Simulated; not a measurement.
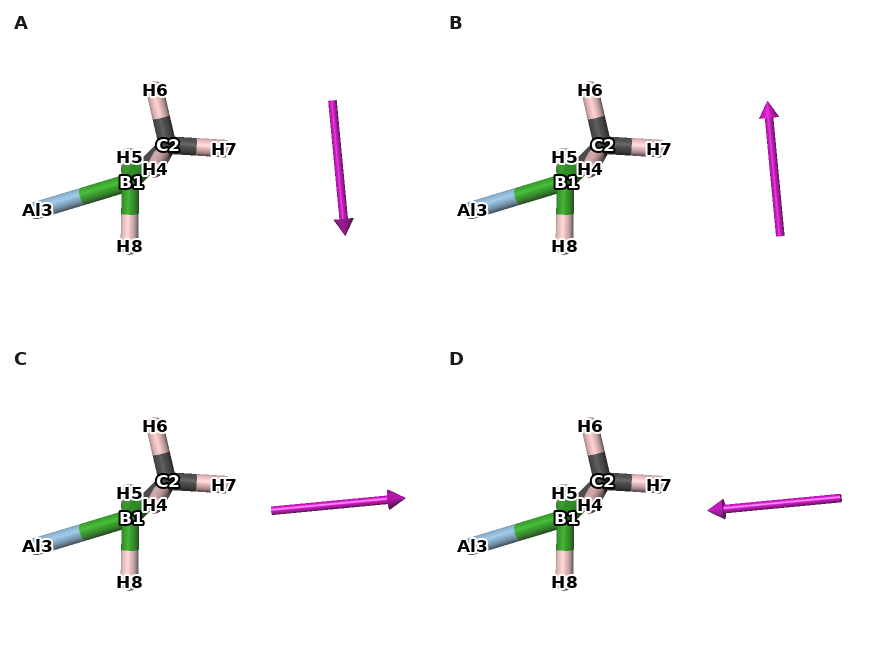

The same molecule four times, each with an arrow. The species is neutral and a spin doublet. The geometry was computed by an optimisation with PBE0-D4/def2-TZVP. No frequency run is at hand to confirm it as a minimum. Properties computed with UKS PBE0-D4/def2-TZVP.

Question: Which arrow points along the dipole moment, from the negative to the positive end?

Answer: D. The dipole moment is 0.59 D; it points from the side of H7 to the side of Al3 (the outermost atoms at the two ends).

Time and hardware: a run of the PBE0-D4/def2-TZVP calculation behind this (8 atoms in its input) took 41 s of wall time on 2 threads of Arm Neoverse N1. The host was shared, and the program was a development build.
